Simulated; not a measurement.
# Geometry relaxation, with input and output: TaH$_{3}$ (part 1 of 2)

The run: geometry relaxation of TaH$_{3}$ (Im-3, 16 atoms in the cell). Method and program: DFT PBE, scalar-relativistic, plane waves, PAW, no spin polarisation.

The structure was made by a generator, so it may or may not be a known phase. Figures and captions count atoms from 1; the log counts them from 0 in places.

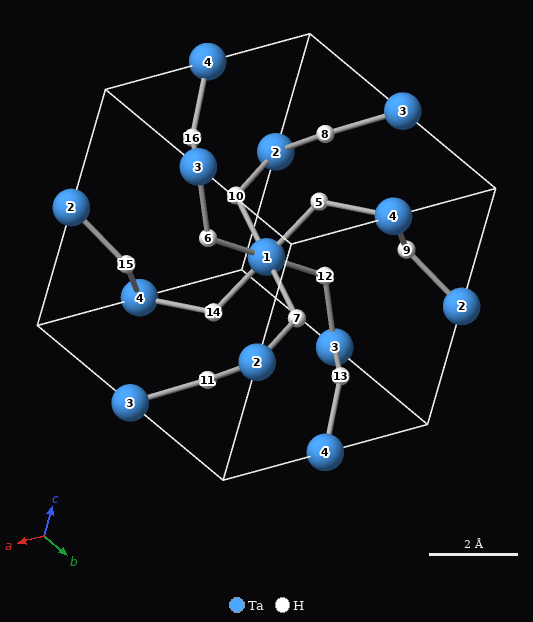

**Figure 1.** The input geometry (ball-and-stick view of the cell of the calculation, seen at an oblique angle; atoms are numbered from 1 in the order of the input). An atom can appear more than once, as a periodic image.

Input
```yaml
crystal:
  lattice:
    - [-3.3146958108, 3.3146958108, 3.3146958108]
    - [3.3146958108, -3.3146958108, 3.3146958108]
    - [3.3146958108, 3.3146958108, -3.3146958108]
  atoms:
    - { symbol: Ta, position: [0.5, 0.5, 0.5] }
    - { symbol: Ta, position: [0.0, 0.0, 0.5] }
    - { symbol: Ta, position: [0.0, 0.5, 0.0] }
    - { symbol: Ta, position: [0.5, 0.0, 0.0] }
    - { symbol: H, position: [0.5007218728, 0.6607463761, 0.8399754967] }
    - { symbol: H, position: [0.8399754967, 0.5007218728, 0.6607463761] }
    - { symbol: H, position: [0.6607463761, 0.8399754967, 0.5007218728] }
    - { symbol: H, position: [0.1792291207, 0.3392536239, 0.8399754967] }
    - { symbol: H, position: [0.1600245033, 0.8207708793, 0.6607463761] }
    - { symbol: H, position: [0.3392536239, 0.1600245033, 0.4992781272] }
    - { symbol: H, position: [0.8207708793, 0.6607463761, 0.1600245033] }
    - { symbol: H, position: [0.1600245033, 0.4992781272, 0.3392536239] }
    - { symbol: H, position: [0.3392536239, 0.8399754967, 0.1792291207] }
    - { symbol: H, position: [0.4992781272, 0.3392536239, 0.1600245033] }
    - { symbol: H, position: [0.8399754967, 0.1792291207, 0.3392536239] }
    - { symbol: H, position: [0.6607463761, 0.1600245033, 0.8207708793] }
basis:
  ecutwfc: 420
kpoints:
  mp_grid: { grid: [8, 8, 8] }
hamiltonian:
  xc: pbe
scf:
  occupations: { method: gaussian, width: 0.1 }
output:
  forces: true
  stress: true
  eigenvalues: true
  write_density: true
  write_potential: true
  elf: true
  volumetric_format: npy
relax:
  adjacent_minimum: "off"
  f_tol: 0.01
  max_steps: 80
  cell: { stress_tol: 0.05 }
```

Machine: 1 thread of Intel Xeon @ 2.50GHz (Skylake/Cascade Lake), 189 GiB of memory available, shared host.

Run as:
```bash
dft run input.yaml --threads 1 --pin off --max-ram 2560MiB --backend cpu --events-out ev --progress --plain --runs-dir out
```

What the program printed
```
Engine: dft, x86_64-unknown-linux-gnu
Pseudopotentials: kind: paw
Pseudopotential: Ta, paw, valence charge 13, recommended cutoff 420 eV (normal), Ta.paw
Pseudopotential: H, paw, valence charge 1, recommended cutoff 420 eV (normal), H.paw
Functional definition: PBE
  parameter kappa = 0.804
  parameter beta = 0.06672455060314922
  exchange = pbe_x(kappa = kappa, mu = beta*pi^2/3)
  correlation = pbe_c(beta = beta)
Crystal: 16 atoms, lattice volume = 145.677 Å³
Basis set: ecut = 420 eV, 2899 PW (Γ), exchange–correlation on 80×80×80 points (8 copies of the dense FFT grid, shifted against one another)
Bands: 48, of which v1, the nominal top of the filled ones, is band 32 counted from 1 (31 counted from 0)
Symmetry: 24 space group operations
Space group: Im-3 (ITA 204), of the structure as read, at distance tolerance 5.3e-5 Å
k-points: 35 of 512
Non-local potential: Ta, projectors of the file, l = 0: 3, l = 1: 2, l = 2: 2, l = 3: 1
Non-local potential: H, projectors of the file, l = 0: 2, l = 1: 1
PAW form: soft (Blöchl's): semilocal exchange-correlation on the pseudo side does not see the compensation charge
PAW one-centre angular grid: Ta, 590 points (default); XC on 64 Gauss nodes
PAW one-centre angular grid: H, 110 points (default); XC on 64 Gauss nodes
Initial density: superposition of atomic densities (neutral atoms: chi_scale 0, normalization atom), corrected by the library's trained network
Initial wavefunctions: pseudopotential atomic-orbital guess
Functional: x = pbe(κ = 0.804, μ = 0.2195149727645171), c = pbe(β = 0.06672455060314922)
SCF iter   1: F=—  HF=-39913.451988 eV  |F-HF|=—  |Δ(HF+E_count)|=         —  Δρ=1.15e-2  dr2=1.66e-1  ethr=1.77e-3  ⟨swp⟩=5.6  Hψ=6900  notcnv=0  defer=48
preconditioner: auto → Kerker (q_TF=auto, 2.379 Å⁻¹)  [metal: Δε(μ)=0.011 eV  Ē_g=7.045 eV  σ=0.100 eV  W_gap=0.06  n_scr=42 (ndim 8)  ℏωp=17.4 eV  f_vac=0.000  D(μ)=6.08/eV (n_scr^D=54)]
SCF iter   2: F=—  HF=-39913.418314 eV  |F-HF|=—  |Δ(HF+E_count)|=   3.37e-2  Δρ=6.65e-3  dr2=5.54e-2  ethr=2.60e-4  ⟨swp⟩=1.0  Hψ=1960  notcnv=0  defer=73
SCF iter   3: F=—  HF=-39913.402913 eV  |F-HF|=—  |Δ(HF+E_count)|=   1.54e-2  Δρ=6.70e-4  dr2=6.40e-4  ethr=8.65e-5  ⟨swp⟩=2.0  Hψ=1966  notcnv=0  defer=73
SCF iter   4: F=—  HF=-39913.403092 eV  |F-HF|=—  |Δ(HF+E_count)|=   1.79e-4  Δρ=1.88e-4  dr2=8.17e-5  ethr=1.00e-6  ⟨swp⟩=2.0  Hψ=1955  notcnv=0  defer=73
SCF iter   5: F=—  HF=-39913.403113 eV  |F-HF|=—  |Δ(HF+E_count)|=   2.06e-5  Δρ=5.10e-5  dr2=6.37e-6  ethr=1.28e-7  ⟨swp⟩=2.0  Hψ=1969  notcnv=0  defer=73
SCF iter   6: F=—  HF=-39913.403114 eV  |F-HF|=—  |Δ(HF+E_count)|=   1.46e-6  Δρ=1.54e-5  dr2=5.36e-7  ethr=9.96e-9  ⟨swp⟩=2.0  Hψ=1949  notcnv=0  defer=73
SCF iter   7: F=-39913.403115 eV  HF=-39913.403115 eV  |F-HF|=1.09e-8  |Δ(HF+E_count)|=   2.62e-7  Δρ=3.68e-6  dr2=3.88e-8  ethr=1.56e-10  ⟨swp⟩=14.9  Hψ=11151  notcnv=0
SCF 1 converged in 7 iterations: F = -39913.403115 eV  dr2 = 3.88e-8
  greatest PAW one-centre occupation: 0.999 electrons in one spin orbital (limit 2), on the Ta atom at site 3 (counted from 0), in its partial waves of l = 0
relax step   1: F+E_penalty+E_count = -39913.40311457 eV  Δ(F+E_penalty+E_count) = +0.000e0 eV  max|allowed force component| = 3.534e-2 eV/Å  Δτ_max = 0.0000 Å  P = -0.052 GPa  Ω = 145.677 Å³  (7 SCF iters, dr2 threshold 1.00e-7 eV, accepted)
Crystal: 16 atoms, lattice volume = 142.509 Å³
Basis set: ecut = 420 eV, 2779 PW (Γ), exchange–correlation on 80×80×80 points (8 copies of the dense FFT grid, shifted against one another)
Initial density: handed on by an earlier stage of this run
Initial wavefunctions: those handed on with the density
iter 1 solved again at ethr=3.51e-5 eV; its pass at ethr=3.10e-3 eV (dr2=2.25e-2 eV) is discarded
SCF iter   1: F=—  HF=-39913.408385 eV  |F-HF|=—  |Δ(HF+E_count)|=         —  Δρ=5.10e-3  dr2=2.23e-2  ethr=3.51e-5  ⟨swp⟩=2.1  Hψ=7133  notcnv=0
preconditioner: auto → Kerker (q_TF=auto, 2.388 Å⁻¹)  [metal: Δε(μ)=0.035 eV  Ē_g=7.033 eV  σ=0.100 eV  W_gap=0.19  n_scr=42 (ndim 8)  ℏωp=17.6 eV  f_vac=0.000  D(μ)=6.68/eV (n_scr^D=54)]
SCF iter   2: F=—  HF=-39913.406456 eV  |F-HF|=—  |Δ(HF+E_count)|=   1.93e-3  Δρ=2.95e-3  dr2=8.09e-3  ethr=3.48e-5  ⟨swp⟩=1.0  Hψ=1680  notcnv=0
SCF iter   3: F=—  HF=-39913.404959 eV  |F-HF|=—  |Δ(HF+E_count)|=   1.50e-3  Δρ=2.48e-4  dr2=9.03e-5  ethr=1.26e-5  ⟨swp⟩=2.0  Hψ=2065  notcnv=0
SCF iter   4: F=—  HF=-39913.404976 eV  |F-HF|=—  |Δ(HF+E_count)|=   1.73e-5  Δρ=7.44e-5  dr2=1.07e-5  ethr=1.41e-7  ⟨swp⟩=2.0  Hψ=2226  notcnv=0
SCF iter   5: F=—  HF=-39913.404982 eV  |F-HF|=—  |Δ(HF+E_count)|=   6.03e-6  Δρ=2.29e-5  dr2=1.55e-6  ethr=1.67e-8  ⟨swp⟩=2.4  Hψ=2161  notcnv=0
SCF iter   6: F=—  HF=-39913.404983 eV  |F-HF|=—  |Δ(HF+E_count)|=   4.95e-7  Δρ=6.12e-6  dr2=8.44e-8  ethr=2.42e-9  ⟨swp⟩=2.0  Hψ=2230  notcnv=0
SCF iter   7: F=-39913.404983 eV  HF=-39913.404983 eV  |F-HF|=1.11e-9  |Δ(HF+E_count)|=   2.81e-8  Δρ=1.21e-6  dr2=2.37e-9  ethr=1.22e-10  ⟨swp⟩=9.9  Hψ=8883  notcnv=0
SCF 2 converged in 7 iterations: F = -39913.404983 eV  dr2 = 2.37e-9
relax step   2: F+E_penalty+E_count = -39913.40498267 eV  Δ(F+E_penalty+E_count) = -1.868e-3 eV  max|allowed force component| = 2.179e-2 eV/Å  Δτ_max = 0.0390 Å  P = +0.627 GPa  Ω = 142.509 Å³  energy of the carried Pulay correction = +4.221e-3 eV  (7 SCF iters, dr2 threshold 7.80e-8 eV, rejected (line search))
Crystal: 16 atoms, lattice volume = 145.510 Å³
iter 1 solved again at ethr=1.51e-5 eV; its pass at ethr=3.10e-3 eV (dr2=9.66e-3 eV) is discarded
SCF iter   1: F=—  HF=-39913.406835 eV  |F-HF|=—  |Δ(HF+E_count)|=         —  Δρ=3.03e-3  dr2=8.91e-3  ethr=1.51e-5  ⟨swp⟩=2.2  Hψ=6974  notcnv=0
preconditioner: auto → Kerker (q_TF=auto, 2.379 Å⁻¹)  [metal: Δε(μ)=0.020 eV  Ē_g=6.922 eV  σ=0.100 eV  W_gap=0.11  n_scr=42 (ndim 8)  ℏωp=17.4 eV  f_vac=0.000  D(μ)=6.59/eV (n_scr^D=54)]
SCF iter   2: F=—  HF=-39913.405879 eV  |F-HF|=—  |Δ(HF+E_count)|=   9.57e-4  Δρ=1.74e-3  dr2=3.14e-3  ethr=1.39e-5  ⟨swp⟩=1.0  Hψ=1680  notcnv=0
SCF iter   3: F=—  HF=-39913.405323 eV  |F-HF|=—  |Δ(HF+E_count)|=   5.55e-4  Δρ=1.70e-4  dr2=5.69e-5  ethr=4.91e-6  ⟨swp⟩=2.0  Hψ=2054  notcnv=0
SCF iter   4: F=—  HF=-39913.405343 eV  |F-HF|=—  |Δ(HF+E_count)|=   2.02e-5  Δρ=6.50e-5  dr2=8.15e-6  ethr=8.89e-8  ⟨swp⟩=2.0  Hψ=2194  notcnv=0
SCF iter   5: F=—  HF=-39913.405341 eV  |F-HF|=—  |Δ(HF+E_count)|=   2.62e-6  Δρ=1.96e-5  dr2=1.07e-6  ethr=1.27e-8  ⟨swp⟩=2.1  Hψ=2111  notcnv=0
SCF iter   6: F=—  HF=-39913.405341 eV  |F-HF|=—  |Δ(HF+E_count)|=   6.08e-7  Δρ=5.39e-6  dr2=5.86e-8  ethr=1.67e-9  ⟨swp⟩=2.0  Hψ=2238  notcnv=0
SCF iter   7: F=—  HF=-39913.405341 eV  |F-HF|=—  |Δ(HF+E_count)|=   2.17e-8  Δρ=1.23e-6  dr2=3.12e-9  ethr=9.15e-11  ⟨swp⟩=2.0  Hψ=2235  notcnv=0
SCF iter   8: F=-39913.405341 eV  HF=-39913.405341 eV  |F-HF|=1.46e-11  |Δ(HF+E_count)|=  8.88e-10  Δρ=2.27e-7  dr2=1.42e-10  ethr=1.00e-12  ⟨swp⟩=5.7  Hψ=8170  notcnv=0
SCF 3 converged in 8 iterations: F = -39913.405341 eV  dr2 = 1.42e-10
relax step   3: F+E_penalty+E_count = -39913.40534140 eV  Δ(F+E_penalty+E_count) = -2.227e-3 eV  max|allowed force component| = 2.736e-2 eV/Å  Δτ_max = 0.0190 Å  P = -0.835 GPa  Ω = 145.510 Å³  energy of the carried Pulay correction = +2.208e-4 eV  (8 SCF iters, accepted)
Crystal: 16 atoms, lattice volume = 144.415 Å³
iter 1 solved again at ethr=1.50e-6 eV; its pass at ethr=3.10e-3 eV (dr2=9.60e-4 eV) is discarded
SCF iter   1: F=—  HF=-39913.409873 eV  |F-HF|=—  |Δ(HF+E_count)|=         —  Δρ=9.07e-4  dr2=8.64e-4  ethr=1.50e-6  ⟨swp⟩=2.0  Hψ=6297  notcnv=0
preconditioner: auto → Kerker (q_TF=auto, 2.382 Å⁻¹)  [metal: Δε(μ)=0.023 eV  Ē_g=6.981 eV  σ=0.100 eV  W_gap=0.13  n_scr=42 (ndim 8)  ℏωp=17.5 eV  f_vac=0.000  D(μ)=6.52/eV (n_scr^D=54)]
SCF iter   2: F=—  HF=-39913.409723 eV  |F-HF|=—  |Δ(HF+E_count)|=   1.50e-4  Δρ=5.19e-4  dr2=3.08e-4  ethr=1.35e-6  ⟨swp⟩=1.0  Hψ=1680  notcnv=0
SCF iter   3: F=—  HF=-39913.409629 eV  |F-HF|=—  |Δ(HF+E_count)|=   9.33e-5  Δρ=6.84e-5  dr2=9.14e-6  ethr=4.81e-7  ⟨swp⟩=2.1  Hψ=2040  notcnv=0
iter 4 did not close the SCF: its close was put off for the readings that it lacked (scf_convergence_deferred on its scf_iter line)
SCF iter   4: F=-39913.409631 eV  HF=-39913.409631 eV  |F-HF|=1.28e-7  |Δ(HF+E_count)|=   1.20e-6  Δρ=2.69e-5  dr2=1.49e-6  ethr=1.43e-8  ⟨swp⟩=2.0  Hψ=2224  notcnv=0
iter 5 did not close the SCF: its close was put off for the readings that it lacked (scf_convergence_deferred on its scf_iter line)
SCF iter   5: F=-39913.409631 eV  HF=-39913.409631 eV  |F-HF|=3.95e-8  |Δ(HF+E_count)|=   4.44e-7  Δρ=1.08e-5  dr2=2.27e-7  ethr=2.32e-9  ⟨swp⟩=2.0  Hψ=2223  notcnv=0
SCF iter   6: F=-39913.409631 eV  HF=-39913.409631 eV  |F-HF|=1.89e-9  |Δ(HF+E_count)|=   1.93e-8  Δρ=2.22e-6  dr2=9.98e-9  ethr=3.55e-10  ⟨swp⟩=7.9  Hψ=9612  notcnv=0
SCF 4 converged in 6 iterations: F = -39913.409631 eV  dr2 = 9.98e-9
relax step   4: F+E_penalty+E_count = -39913.40963110 eV  Δ(F+E_penalty+E_count) = -4.290e-3 eV  max|allowed force component| = 3.326e-3 eV/Å  Δτ_max = 0.0027 Å  P = +0.045 GPa  Ω = 144.415 Å³  energy of the carried Pulay correction = +1.671e-3 eV  (6 SCF iters, dr2 threshold 1.60e-6 eV, accepted)
Initial wavefunctions: pseudopotential atomic-orbital guess (no wavefunctions were taken with the density)
iter 1 solved again at ethr=8.10e-9 eV; its pass at ethr=3.10e-3 eV (dr2=5.19e-6 eV) is discarded
SCF iter   1: F=—  HF=-39913.407916 eV  |F-HF|=—  |Δ(HF+E_count)|=         —  Δρ=3.20e-5  dr2=1.59e-7  ethr=8.10e-9  ⟨swp⟩=3.9  Hψ=12038  notcnv=0
preconditioner: auto → Kerker (q_TF=auto, 2.382 Å⁻¹)  [metal: Δε(μ)=0.021 eV  Ē_g=6.978 eV  σ=0.100 eV  W_gap=0.12  n_scr=42 (ndim 8)  ℏωp=17.5 eV  f_vac=0.000  D(μ)=6.53/eV (n_scr^D=54)]
SCF iter   2: F=—  HF=-39913.407929 eV  |F-HF|=—  |Δ(HF+E_count)|=   1.28e-5  Δρ=1.71e-5  dr2=4.83e-8  ethr=2.49e-10  ⟨swp⟩=2.0  Hψ=2118  notcnv=0
SCF iter   3: F=—  HF=-39913.407929 eV  |F-HF|=—  |Δ(HF+E_count)|=   2.43e-7  Δρ=6.22e-7  dr2=1.39e-9  ethr=7.55e-11  ⟨swp⟩=2.0  Hψ=2242  notcnv=0
iter 4 did not close the SCF: its close was put off for the readings that it lacked (scf_convergence_deferred on its scf_iter line)
SCF iter   4: F=-39913.407929 eV  HF=-39913.407929 eV  |F-HF|=7.28e-12  |Δ(HF+E_count)|=  3.13e-10  Δρ=2.09e-7  dr2=1.56e-10  ethr=2.17e-12  ⟨swp⟩=2.0  Hψ=2168  notcnv=0
iter 5 did not close the SCF: its close was put off for the readings that it lacked (scf_convergence_deferred on its scf_iter line)
SCF iter   5: F=-39913.407929 eV  HF=-39913.407929 eV  |F-HF|=0.00e0  |Δ(HF+E_count)|=  3.64e-11  Δρ=6.46e-8  dr2=5.62e-12  ethr=1.00e-12  ⟨swp⟩=1.1  Hψ=1684  notcnv=0
SCF iter   6: F=-39913.407929 eV  HF=-39913.407929 eV  |F-HF|=7.28e-12  |Δ(HF+E_count)|=    0.00e0  Δρ=1.48e-8  dr2=3.89e-13  ethr=1.00e-12  ⟨swp⟩=5.0  Hψ=6071  notcnv=0
SCF 5 converged in 6 iterations: F = -39913.407929 eV  dr2 = 3.89e-13
relax step   5: F+E_penalty+E_count = -39913.40792902 eV  Δ(F+E_penalty+E_count) = +1.702e-3 eV  max|allowed force component| = 3.333e-3 eV/Å  Δτ_max = 0.0000 Å  P = +0.034 GPa  Ω = 144.415 Å³  stress off target by 3.44e-2 GPa  SCF on the basis re-selected at this cell (its energy is not comparable with the rows above)  (6 SCF iters)
```

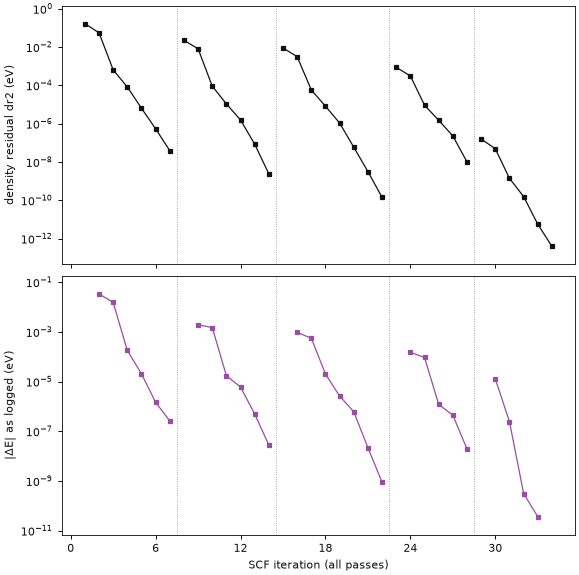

**Figure 2.** Convergence of the self-consistent field: density residual dr2 and size of the energy change against the SCF iteration. The dotted lines part the SCF passes of the relaxation: geometry steps, rejected trials and re-solves on a re-selected basis. The 5 passes take 6 to 8 iterations each, 34 in all.

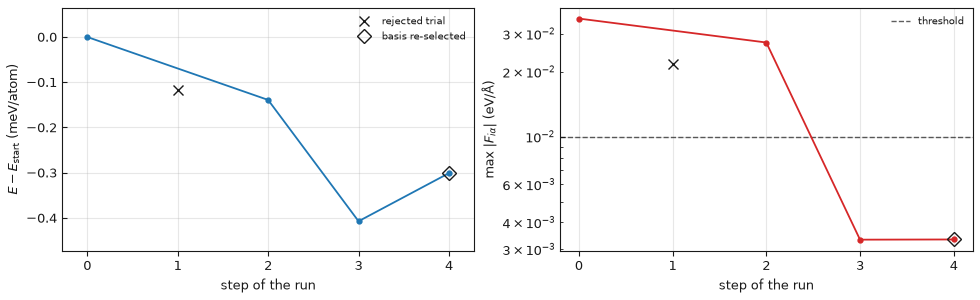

**Figure 3.** Progress of the relaxation, step by step (the first geometry is step 0 here and step 1 in the log).

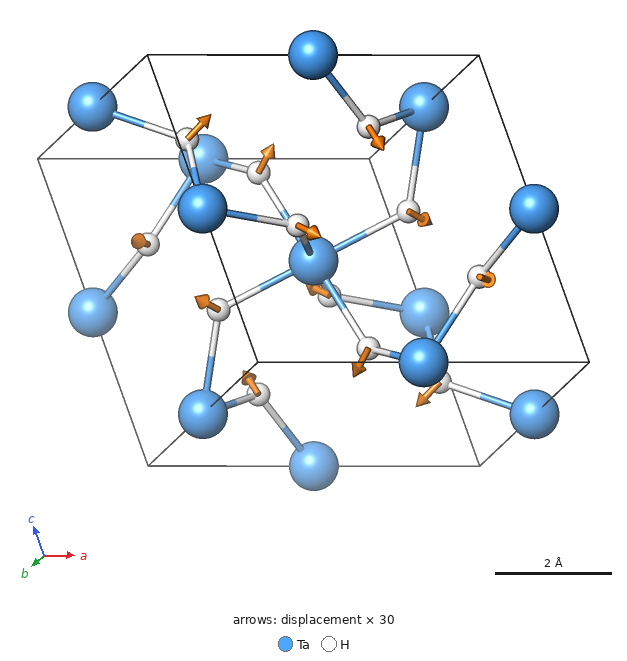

**Figure 4.** The starting structure with the displacements (without the part carried along by the change of the cell) as orange arrows, magnified 30 times (ball-and-stick view of the cell of the calculation, seen at an oblique angle). The energy falls by 0.4 meV per atom in 3 geometry steps. Largest force component: 0.035 eV/Å at the start, 0.0033 eV/Å at the end. Pressure: −0.05 GPa at the start and 0.03 GPa at the end. The line search rejected the trial step at point 1 (counted from 0) and went back. The largest moves relative to the cell, 0.020 Å, are those of 12 atoms (H5, H6, H7, H8 and others). Ta stays in place. The drawn cell changes as follows: a = b = c 5.741 → 5.725 Å (−0.3 %); the volume changes by −0.9 %. The space group stays Im-3 (No. 204). A last SCF at the same geometry on a re-selected plane-wave basis shifts the energy by +0.1 meV per atom. (Atoms are counted from 1 in the order of the input.)

```
basis re-selected at this cell: Δ(F+E_penalty+E_count) = +1.702e-3 eV, ΔP = -0.010 GPa vs the last step (what re-selecting the basis moved, of the pressure what is left beyond the Pulay correction that the steps carried, after the strain that the cell walked since its last selection, with what the two solves' SCF thresholds leave and, on support functions, any second-order correction that the steps lacked; it is no measure of the basis error at this ecutwfc). This SCF's stress stands 3.44e-2 GPa from its target on what of the cell is left free (relax.cell.stress_tol is 5.00e-2 GPa) and its largest allowed force component is 3.33e-3 eV/Å (relax.f_tol is 1.00e-2 eV/Å): within both
SCF converged after 6 iterations
Free energy (F): -39913.407929 eV
Harris-Foulkes:  -39913.407929 eV  (|F-HF|=7.28e-12)
Internal energy: -39913.375268 eV  (E = F + TS)
E sigma→0 (E₀):  -39913.391598 eV
Entropy (-TS):   -0.032661 eV (-2.041 meV/atom)
Fermi energy:    9.273899 eV
--- Per-component energies (eV) ---
  E_band       = -921.662892
  E_kinetic    = 1621.410924
  E_local      = -3789.143903  (includes V_loc(G=0)·N_el)
  E_nonlocal   = 71.447706
  E_hartree    = 1290.818145
  E_xc         = -977.194708
  E_vxc        = -949.500623  (∫ρ·V_xc dr)
  E_paw        = -33590.953795  (= ΣΔE_a)
  E_vpaw       = -457.499014  (= ΣTr[D̂ρ^β])
  E_aug_tail   = -0.014261  (compensation charges beyond the density's cutoff)
  E_ewald      = -4539.745376
  E_smearing   = -0.032661  (= −TS)
  E_closure    = -0.000000  (closes the sum)
  Σ components = -39913.407929   (vs F -39913.407929, Δ=0.00e0)
```

Run time: the PBE cell relaxation behind this (16 atoms in its input) needed 2.4 min of wall time on one thread of Intel Xeon at 2.5 GHz (Skylake/Cascade Lake). The machine was shared, so the time is rough. The program was a development build.
